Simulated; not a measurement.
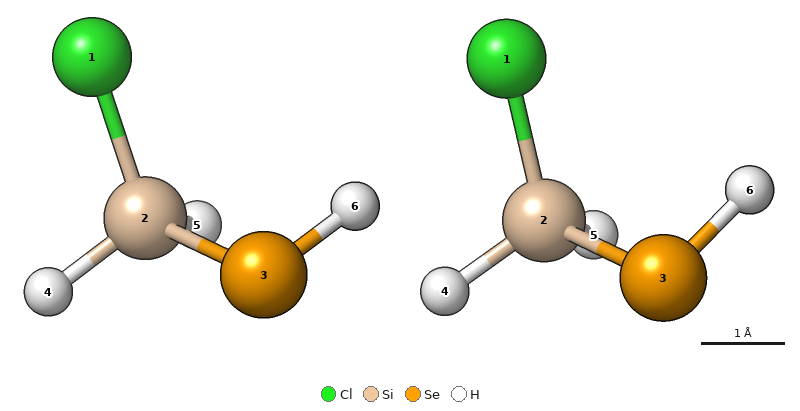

Two geometries of SiH3SeCl, drawn at one scale. One is the start of a relaxation, the other its converged end. The picture is a ball-and-stick view, seen at a tilt.

Theory: RKS PBE0/def2-mTZVP. Settings: no spin polarisation; force threshold 0.015 eV/Å; at most 40 steps.

Which geometry has the lower energy?

Answer. The left one is the relaxed one. The run was meant to prepare an end point of a later path (torsion) calculation, from a guessed geometry; whether the relaxed structure still is that end point isn't judged here. The largest moves after the best rigid fit, 0.21 Å, are those of Cl1 and H6. Largest moves by element: H 0.21 Å, Cl 0.21 Å, Se 0.06 Å, Si 0.03 Å. Some distances before and after: Se3–H6 1.558 → 1.477 Å, Cl1–Si2 2.040 → 2.067 Å, Si2–Se3 2.257 → 2.268 Å. Bond angles that change, for instance: Cl1–Si2–Se3 108.6° → 113.9°, H4–Si2–H5 107.3° → 112.1°, Cl1–Si2–H5 110.8° → 106.5°. The energy falls by 10.9 kJ/mol in 6 geometry steps. The largest force component goes from 1.3 to 0.0024 eV/Å. Cost: 10 s on 2 threads of AMD EPYC 9R14 (Zen 4), with other jobs on the host, peak memory 0.21 GiB.
